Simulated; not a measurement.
# States layer by layer in Se/Mg(0001)

The density of states of Se/Mg(0001), projected onto the atoms of each layer (PBE, 6 × 6 k-points in the plane). Symbols along the top name the layers, the dashed line is the Fermi level. The brightest or darkest 1 % of values share one colour.

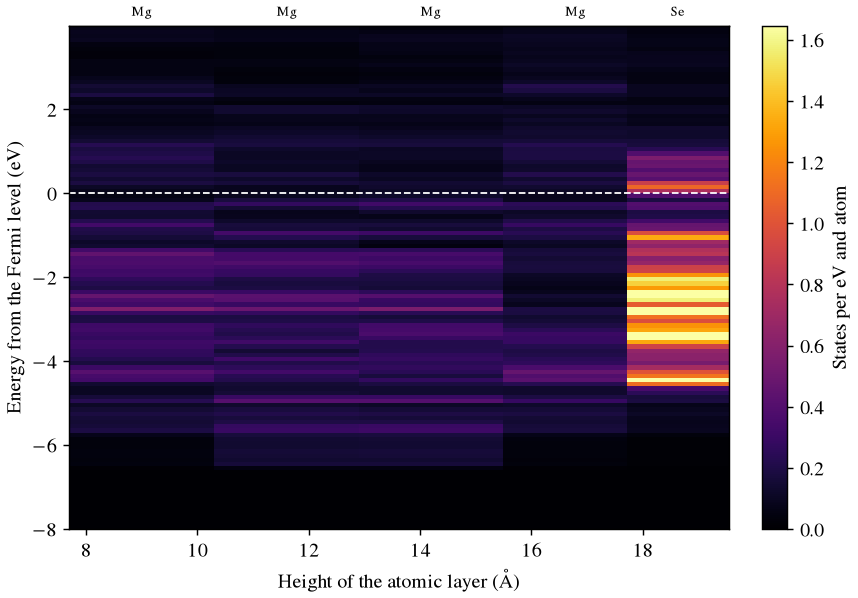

The filled Se states in this window gather around −2.5 eV: 47 % of them lie within 0.75 eV of it. Within 1 eV of the Fermi level the Se layer at 18.6 Å has the most states, 0.50 per eV and atom, and the Mg layers at 11.6 and 14.2 Å the fewest, 0.14. There is one Se atom to 17.8 Å² of surface. Se sits on the upper face alone, in fcc hollows; whether it would rather sit elsewhere isn't told here. The lower face is bare.

Unless a measurement is named, the values are calculated.

Run time: 3 min on 4 threads of Arm Neoverse V1, shared host (relaxation of atoms and DOS, PBE, Mg8Se, 18 atoms, k-mesh 6×6×1, cutoff 420 eV).
